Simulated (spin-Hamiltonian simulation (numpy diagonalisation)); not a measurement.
# Angular dependence of the EPR lines of low-spin Co²⁺

Each point is a computed resonance of low-spin Co²⁺ at 34 GHz for one direction of the field in the zx plane; larger points absorb more strongly. Spin S = 1/2; g = 2.1947, 2.2312 and 2.0190 along x, y and z; A(⁵⁹Co) = 109, 158 and 217 MHz along x, y and z.

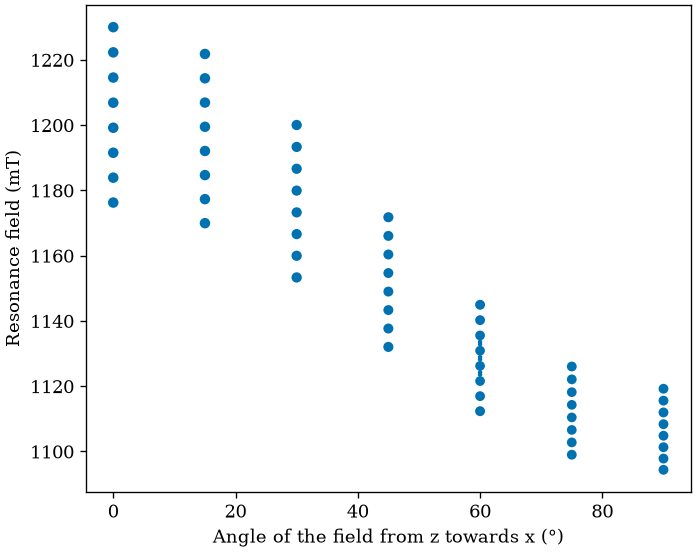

The ⁵⁹Co nucleus, with spin 7/2, splits the resonance into eight; weaker points in between are transitions in which the nuclear spin turns as well. With the field along z the lines run from 1176.3 to 1230.0 mT, so |A| = g μ_B ΔB/h = 217 MHz for a mean step of 7.68 mT. With the field along x the lines run from 1094.4 to 1119.2 mT, so |A| = g μ_B ΔB/h = 109 MHz for a mean step of 3.55 mT.
